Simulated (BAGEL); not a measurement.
# doublet C3H6B: levels of theory compared

Aim: a comparison of 4 runs (UHF/STO-3G, UHF/3-21G, ROHF/6-31G*, UHF/6-31G*) of doublet C3H6B. 

The results are computed with BAGEL 1.2.2.

## (1) Starting point

The species is C3H6B (10 atoms), meant as a doublet with charge 0. As SMILES of the parent species, `[BH3-]C1C=C1`. The shape is that of a GFN2-xTB optimisation. That shape belongs to the parent species and isn't relaxed for this state.

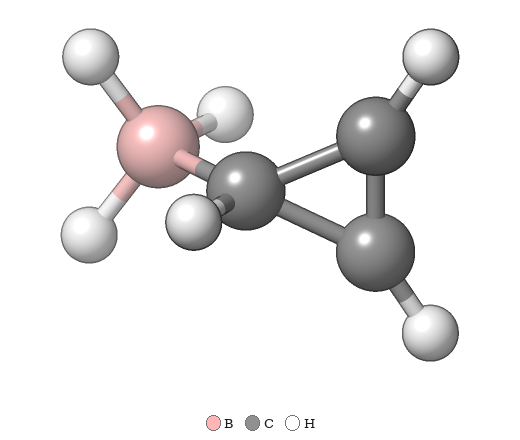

The structure, seen from a chosen angle (boron pink, carbon grey, hydrogen white).

## (2) The energy at UHF/STO-3G (density fitting with qzvpp-jkfit) (run 1)

Contents of input.json:

```json
{ "bagel": [

{
  "title": "molecule",
  "basis": "sto-3g",
  "df_basis": "qzvpp-jkfit",
  "angstrom": true,
  "geometry": [
    { "atom": "B", "xyz": [      -1.076770,       0.672890,      -0.527540 ] },
    { "atom": "C", "xyz": [      -0.112890,      -0.514120,       0.032550 ] },
    { "atom": "C", "xyz": [       0.926250,      -0.321210,       1.118730 ] },
    { "atom": "C", "xyz": [       1.398970,      -0.506280,      -0.076040 ] },
    { "atom": "H", "xyz": [      -1.387440,       0.438180,      -1.693660 ] },
    { "atom": "H", "xyz": [      -2.103130,       0.725060,       0.147380 ] },
    { "atom": "H", "xyz": [      -0.499300,       1.755200,      -0.470930 ] },
    { "atom": "H", "xyz": [      -0.546270,      -1.534550,       0.017800 ] },
    { "atom": "H", "xyz": [       1.135880,      -0.145260,       2.153590 ] },
    { "atom": "H", "xyz": [       2.264690,      -0.569920,      -0.701880 ] }
  ]
},

{ "title": "uhf", "nopen": 1 },

{ "title": "print", "file": "orbitals.molden", "orbitals": true }

]}
```

Run with:

```sh
$ BAGEL_NUM_THREADS=1 BAGEL input.json > input.out
```

What it wrote:

```text
* using 1 threads per process

  ===============================================================
  ===============================================================

  *** Geometry ***

  { "atom" : "B", "xyz" : [     -2.034800,      1.271578,     -0.996906 ] },
  { "atom" : "C", "xyz" : [     -0.213331,     -0.971546,      0.061511 ] },
  { "atom" : "C", "xyz" : [      1.750359,     -0.606999,      2.114093 ] },
  { "atom" : "C", "xyz" : [      2.643670,     -0.956731,     -0.143695 ] },
  { "atom" : "H", "xyz" : [     -2.621882,      0.828040,     -3.200554 ] },
  { "atom" : "H", "xyz" : [     -3.974340,      1.370165,      0.278508 ] },
  { "atom" : "H", "xyz" : [     -0.943540,      3.316847,     -0.889929 ] },
  { "atom" : "H", "xyz" : [     -1.032301,     -2.899879,      0.033637 ] },
  { "atom" : "H", "xyz" : [      2.146502,     -0.274502,      4.069695 ] },
  { "atom" : "H", "xyz" : [      4.279644,     -1.076993,     -1.326361 ] },

  Number of auxiliary basis functions:      408

  Since a DF basis is specified, we compute 2- and 3-index integrals:
    o Being stored without compression. Storage requirement is 0.002 GB

  Number of basis functions:       26
  Number of electrons      :       29

    * METHOD: MOLECULE                             0.10

  *** Open-shell HF ***

  === Nuclear Repulsion ===
    99.5209822449

      * DIIS with orbital gradients will be used.

  === UHF iteration (sto-3g) ===
      0       -139.72948116          0.02855850           0.01
      1       -139.79481140          0.00895335           0.01
      2       -139.80015738          0.00362271           0.01
      3       -139.80116734          0.00168786           0.01
      4       -139.80162798          0.00096044           0.01
      5       -139.80201075          0.00067937           0.01
      6       -139.80235188          0.00028996           0.01
      7       -139.80241134          0.00014858           0.01
      8       -139.80242720          0.00007446           0.01
      9       -139.80243212          0.00003089           0.01
     10       -139.80243294          0.00001730           0.01
     11       -139.80243315          0.00001036           0.01
     12       -139.80243322          0.00000533           0.01
     13       -139.80243323          0.00000302           0.01
     14       -139.80243323          0.00000189           0.01
     15       -139.80243324          0.00000138           0.01
     16       -139.80243324          0.00000099           0.01
     17       -139.80243324          0.00000074           0.01
     18       -139.80243324          0.00000044           0.01
     19       -139.80243324          0.00000032           0.01
     20       -139.80243324          0.00000027           0.01
     21       -139.80243324          0.00000022           0.01
     22       -139.80243324          0.00000016           0.01
     23       -139.80243324          0.00000012           0.01
     24       -139.80243324          0.00000010           0.01
     25       -139.80243324          0.00000009           0.01
     26       -139.80243324          0.00000007           0.01
     27       -139.80243324          0.00000004           0.01
     28       -139.80243324          0.00000003           0.01
     29       -139.80243324          0.00000002           0.01
     30       -139.80243324          0.00000002           0.01
     31       -139.80243324          0.00000001           0.01
     32       -139.80243324          0.00000001           0.01
     33       -139.80243324          0.00000001           0.01
    * SCF iteration converged.

    * S^2 (UHF) is 0.7543

    * Permanent dipole moment:
           (   -1.932534,     1.299508,    -0.963153) a.u.

    * METHOD: UHF                                  0.47

    * METHOD: PRINT                                0.00

  ===============================================================
```

It took 0.7 s on 1 thread of Arm Neoverse V2, shared host.

## (3) The energy at UHF/3-21G (density fitting with qzvpp-jkfit) (run 2)

Contents of job.json:

```json
{ "bagel": [

{
  "title": "molecule",
  "basis": "3-21g",
  "df_basis": "qzvpp-jkfit",
  "angstrom": true,
  "geometry": [
    { "atom": "B", "xyz": [      -1.076770,       0.672890,      -0.527540 ] },
    { "atom": "C", "xyz": [      -0.112890,      -0.514120,       0.032550 ] },
    { "atom": "C", "xyz": [       0.926250,      -0.321210,       1.118730 ] },
    { "atom": "C", "xyz": [       1.398970,      -0.506280,      -0.076040 ] },
    { "atom": "H", "xyz": [      -1.387440,       0.438180,      -1.693660 ] },
    { "atom": "H", "xyz": [      -2.103130,       0.725060,       0.147380 ] },
    { "atom": "H", "xyz": [      -0.499300,       1.755200,      -0.470930 ] },
    { "atom": "H", "xyz": [      -0.546270,      -1.534550,       0.017800 ] },
    { "atom": "H", "xyz": [       1.135880,      -0.145260,       2.153590 ] },
    { "atom": "H", "xyz": [       2.264690,      -0.569920,      -0.701880 ] }
  ]
},

{
  "title": "uhf",
  "nopen": 1
},

{
  "title": "print",
  "file": "orbitals.molden",
  "orbitals": true
}

]}
```

Run with:

```sh
$ BAGEL_NUM_THREADS=1 BAGEL job.json > job.out
```

What it wrote:

```text
* using 1 threads per process

  ===============================================================
  ===============================================================

  *** Geometry ***

  { "atom" : "B", "xyz" : [     -2.034800,      1.271578,     -0.996906 ] },
  { "atom" : "C", "xyz" : [     -0.213331,     -0.971546,      0.061511 ] },
  { "atom" : "C", "xyz" : [      1.750359,     -0.606999,      2.114093 ] },
  { "atom" : "C", "xyz" : [      2.643670,     -0.956731,     -0.143695 ] },
  { "atom" : "H", "xyz" : [     -2.621882,      0.828040,     -3.200554 ] },
  { "atom" : "H", "xyz" : [     -3.974340,      1.370165,      0.278508 ] },
  { "atom" : "H", "xyz" : [     -0.943540,      3.316847,     -0.889929 ] },
  { "atom" : "H", "xyz" : [     -1.032301,     -2.899879,      0.033637 ] },
  { "atom" : "H", "xyz" : [      2.146502,     -0.274502,      4.069695 ] },
  { "atom" : "H", "xyz" : [      4.279644,     -1.076993,     -1.326361 ] },

  Number of auxiliary basis functions:      408

  Since a DF basis is specified, we compute 2- and 3-index integrals:
    o Being stored without compression. Storage requirement is 0.008 GB

  Number of basis functions:       48
  Number of electrons      :       29

    * METHOD: MOLECULE                             0.10

  *** Open-shell HF ***

  === Nuclear Repulsion ===
    99.5209822449

      * DIIS with orbital gradients will be used.

  === UHF iteration (3-21g) ===
      0       -140.66143164          0.03330162           0.03
      1       -140.72722991          0.01135215           0.03
      2       -140.73382223          0.00641110           0.03
      3       -140.73590474          0.00141726           0.03
      4       -140.73623813          0.00049320           0.03
      5       -140.73632953          0.00036006           0.03
      6       -140.73643758          0.00019986           0.03
      7       -140.73647231          0.00011954           0.03
      8       -140.73648567          0.00006741           0.03
      9       -140.73648865          0.00004569           0.03
     10       -140.73649059          0.00002379           0.03
     11       -140.73649109          0.00001270           0.03
     12       -140.73649125          0.00000866           0.03
     13       -140.73649131          0.00000436           0.03
     14       -140.73649133          0.00000249           0.03
     15       -140.73649133          0.00000154           0.03
     16       -140.73649133          0.00000119           0.03
     17       -140.73649133          0.00000085           0.03
     18       -140.73649133          0.00000059           0.03
     19       -140.73649133          0.00000045           0.03
     20       -140.73649133          0.00000033           0.03
     21       -140.73649133          0.00000025           0.03
     22       -140.73649133          0.00000016           0.03
     23       -140.73649133          0.00000011           0.03
     24       -140.73649133          0.00000007           0.03
     25       -140.73649133          0.00000004           0.03
     26       -140.73649133          0.00000003           0.03
     27       -140.73649133          0.00000002           0.03
     28       -140.73649133          0.00000001           0.03
     29       -140.73649133          0.00000001           0.03
    * SCF iteration converged.

    * S^2 (UHF) is 0.7564

    * Permanent dipole moment:
           (   -2.080430,     1.367306,    -1.031876) a.u.

    * METHOD: UHF                                  0.99

    * METHOD: PRINT                                0.00

  ===============================================================
```

Wall time 1.2 s (1 thread of Arm Neoverse V2, shared host).

## (4) A single-point energy at ROHF/6-31G(d) (density fitting with qzvpp-jkfit, spherical functions) (run 3)

Edit input.json of step 2 so:

```diff
@@ -4,5 +4,5 @@
   "title": "molecule",
-  "basis": "sto-3g",
+  "basis": "6-31gs.json",
   "df_basis": "qzvpp-jkfit",
-  "angstrom": true,
+  "angstrom": "true",
   "geometry": [
@@ -21,5 +21,12 @@
 
-{ "title": "uhf", "nopen": 1 },
+{
+  "title": "rohf",
+  "nopen": 1
+},
 
-{ "title": "print", "file": "orbitals.molden", "orbitals": true }
+{
+  "title": "print",
+  "file": "orbitals.molden",
+  "orbitals": "true"
+}
```

The basis set 6-31G* is read from a file made from the Basis Set Exchange's data (not shown).

Run with:

```sh
$ BAGEL_NUM_THREADS=1 BAGEL input.json > input.out
```

What it wrote:

```text
* using 1 threads per process

  ===============================================================
  ===============================================================

  *** Geometry ***

  { "atom" : "B", "xyz" : [     -2.034800,      1.271578,     -0.996906 ] },
  { "atom" : "C", "xyz" : [     -0.213331,     -0.971546,      0.061511 ] },
  { "atom" : "C", "xyz" : [      1.750359,     -0.606999,      2.114093 ] },
  { "atom" : "C", "xyz" : [      2.643670,     -0.956731,     -0.143695 ] },
  { "atom" : "H", "xyz" : [     -2.621882,      0.828040,     -3.200554 ] },
  { "atom" : "H", "xyz" : [     -3.974340,      1.370165,      0.278508 ] },
  { "atom" : "H", "xyz" : [     -0.943540,      3.316847,     -0.889929 ] },
  { "atom" : "H", "xyz" : [     -1.032301,     -2.899879,      0.033637 ] },
  { "atom" : "H", "xyz" : [      2.146502,     -0.274502,      4.069695 ] },
  { "atom" : "H", "xyz" : [      4.279644,     -1.076993,     -1.326361 ] },

  Number of auxiliary basis functions:      408

  Since a DF basis is specified, we compute 2- and 3-index integrals:
    o Being stored without compression. Storage requirement is 0.015 GB

  Number of basis functions:       68
  Number of electrons      :       29

    * METHOD: MOLECULE                             0.13

  *** Open-shell HF ***

  === Nuclear Repulsion ===
    99.5209822449

      * DIIS with orbital gradients will be used.

  === ROHF iteration (6-31gs.json) ===
      0       -141.44231122          0.03092804           0.05
      1       -141.52966111          0.01173038           0.05
      2       -141.53939559          0.00728065           0.05
      3       -141.54367116          0.00133815           0.05
      4       -141.54408299          0.00049738           0.05
      5       -141.54420265          0.00031965           0.05
      6       -141.54430663          0.00014220           0.05
      7       -141.54433176          0.00008998           0.05
      8       -141.54433967          0.00006332           0.05
      9       -141.54434377          0.00005140           0.05
     10       -141.54434635          0.00003394           0.05
     11       -141.54434835          0.00001746           0.05
     12       -141.54435059          0.00000982           0.05
     13       -141.54435110          0.00000489           0.05
     14       -141.54435172          0.00000224           0.05
     15       -141.54435209          0.00000146           0.05
     16       -141.54435205          0.00000096           0.05
     17       -141.54435205          0.00000045           0.05
     18       -141.54435209          0.00000026           0.05
     19       -141.54435210          0.00000014           0.05
     20       -141.54435210          0.00000008           0.05
     21       -141.54435211          0.00000006           0.05
     22       -141.54435211          0.00000004           0.05
     23       -141.54435211          0.00000002           0.05
     24       -141.54435211          0.00000001           0.05
     25       -141.54435211          0.00000001           0.05
    * SCF iteration converged.

    * S^2 (ROHF) is 0.7500

    * Permanent dipole moment:
           (   -2.105090,     1.384124,    -1.043303) a.u.

    * METHOD: ROHF                                 1.34

    * METHOD: PRINT                                0.01

  ===============================================================
```

Wall time 1.6 s (1 thread of Arm Neoverse V2, shared host).

## (5) The energy at UHF/6-31G(d) (density fitting with qzvpp-jkfit, spherical functions) (run 4)

Contents of job.json:

```json
{ "bagel" : [

{
  "title" : "molecule",
  "basis" : "6-31gs.json",
  "df_basis" : "qzvpp-jkfit",
  "angstrom" : true,
  "geometry" : [
    { "atom" : "B", "xyz" : [   -1.076770,    0.672890,   -0.527540 ] },
    { "atom" : "C", "xyz" : [   -0.112890,   -0.514120,    0.032550 ] },
    { "atom" : "C", "xyz" : [    0.926250,   -0.321210,    1.118730 ] },
    { "atom" : "C", "xyz" : [    1.398970,   -0.506280,   -0.076040 ] },
    { "atom" : "H", "xyz" : [   -1.387440,    0.438180,   -1.693660 ] },
    { "atom" : "H", "xyz" : [   -2.103130,    0.725060,    0.147380 ] },
    { "atom" : "H", "xyz" : [   -0.499300,    1.755200,   -0.470930 ] },
    { "atom" : "H", "xyz" : [   -0.546270,   -1.534550,    0.017800 ] },
    { "atom" : "H", "xyz" : [    1.135880,   -0.145260,    2.153590 ] },
    { "atom" : "H", "xyz" : [    2.264690,   -0.569920,   -0.701880 ] }
  ]
},
{
  "title" : "uhf",
  "nopen" : 1
},
{
  "title" : "print",
  "file" : "orbitals.molden",
  "orbitals" : true
}

]}
```

The basis set 6-31G* is read from a file made from the Basis Set Exchange's data (not shown).

Run with:

```sh
$ BAGEL_NUM_THREADS=1 BAGEL job.json > job.out
```

What it wrote:

```text
* using 1 threads per process

  ===============================================================
  ===============================================================

  *** Geometry ***

  { "atom" : "B", "xyz" : [     -2.034800,      1.271578,     -0.996906 ] },
  { "atom" : "C", "xyz" : [     -0.213331,     -0.971546,      0.061511 ] },
  { "atom" : "C", "xyz" : [      1.750359,     -0.606999,      2.114093 ] },
  { "atom" : "C", "xyz" : [      2.643670,     -0.956731,     -0.143695 ] },
  { "atom" : "H", "xyz" : [     -2.621882,      0.828040,     -3.200554 ] },
  { "atom" : "H", "xyz" : [     -3.974340,      1.370165,      0.278508 ] },
  { "atom" : "H", "xyz" : [     -0.943540,      3.316847,     -0.889929 ] },
  { "atom" : "H", "xyz" : [     -1.032301,     -2.899879,      0.033637 ] },
  { "atom" : "H", "xyz" : [      2.146502,     -0.274502,      4.069695 ] },
  { "atom" : "H", "xyz" : [      4.279644,     -1.076993,     -1.326361 ] },

  Number of auxiliary basis functions:      408

  Since a DF basis is specified, we compute 2- and 3-index integrals:
    o Being stored without compression. Storage requirement is 0.015 GB

  Number of basis functions:       68
  Number of electrons      :       29

    * METHOD: MOLECULE                             0.13

  *** Open-shell HF ***

  === Nuclear Repulsion ===
    99.5209822449

      * DIIS with orbital gradients will be used.

  === UHF iteration (6-31gs.json) ===
      0       -141.44231122          0.03092804           0.04
      1       -141.53340059          0.01156385           0.05
      2       -141.54378402          0.00696191           0.05
      3       -141.54775122          0.00128762           0.05
      4       -141.54824262          0.00049712           0.05
      5       -141.54838408          0.00034723           0.05
      6       -141.54854866          0.00018067           0.05
      7       -141.54859540          0.00011574           0.05
      8       -141.54861463          0.00007348           0.05
      9       -141.54862069          0.00005786           0.05
     10       -141.54862597          0.00003360           0.05
     11       -141.54862820          0.00001272           0.05
     12       -141.54862849          0.00000736           0.05
     13       -141.54862860          0.00000413           0.05
     14       -141.54862862          0.00000246           0.05
     15       -141.54862862          0.00000147           0.05
     16       -141.54862862          0.00000120           0.05
     17       -141.54862863          0.00000095           0.05
     18       -141.54862863          0.00000069           0.05
     19       -141.54862863          0.00000039           0.05
     20       -141.54862863          0.00000024           0.05
     21       -141.54862863          0.00000019           0.05
     22       -141.54862863          0.00000012           0.05
     23       -141.54862863          0.00000008           0.05
     24       -141.54862863          0.00000005           0.05
     25       -141.54862863          0.00000004           0.05
     26       -141.54862863          0.00000003           0.05
     27       -141.54862863          0.00000002           0.05
     28       -141.54862863          0.00000001           0.05
     29       -141.54862863          0.00000001           0.05
    * SCF iteration converged.

    * S^2 (UHF) is 0.7601

    * Permanent dipole moment:
           (   -2.083844,     1.374166,    -1.033856) a.u.

    * METHOD: UHF                                  1.51

    * METHOD: PRINT                                0.01

  ===============================================================
```

It took 1.8 s on 1 thread of Arm Neoverse V2, shared host.

## (6) Overview of the runs

```tsv
run	level	energy (Eh)	dipole moment (D)	⟨S²⟩	wall time
1	UHF/STO-3G (density fitting with qzvpp-jkfit)	-139.802433	6.41	0.754	0.7 s
2	UHF/3-21G (density fitting with qzvpp-jkfit)	-140.736491	6.85	0.756	1.2 s
3	ROHF/6-31G* (density fitting with qzvpp-jkfit, spherical functions)	-141.544352	6.93	0.750	1.6 s
4	UHF/6-31G* (density fitting with qzvpp-jkfit, spherical functions)	-141.548629	6.87	0.760	1.8 s
```

## (7) Summary of results

```
            quantity          value
 run 4: total energy  -141.54863 Eh
run 4: dipole moment         6.87 D
         run 4: ⟨S²⟩          0.760
```

What this shows: The dipole moment (its size) runs from 6.41 D (UHF/STO-3G) to 6.93 D (ROHF/6-31G*). The two ends differ in method and basis. In run 1 the basis is minimal, so the values are rough. All runs together took 5.3 s, the longest 1.8 s.
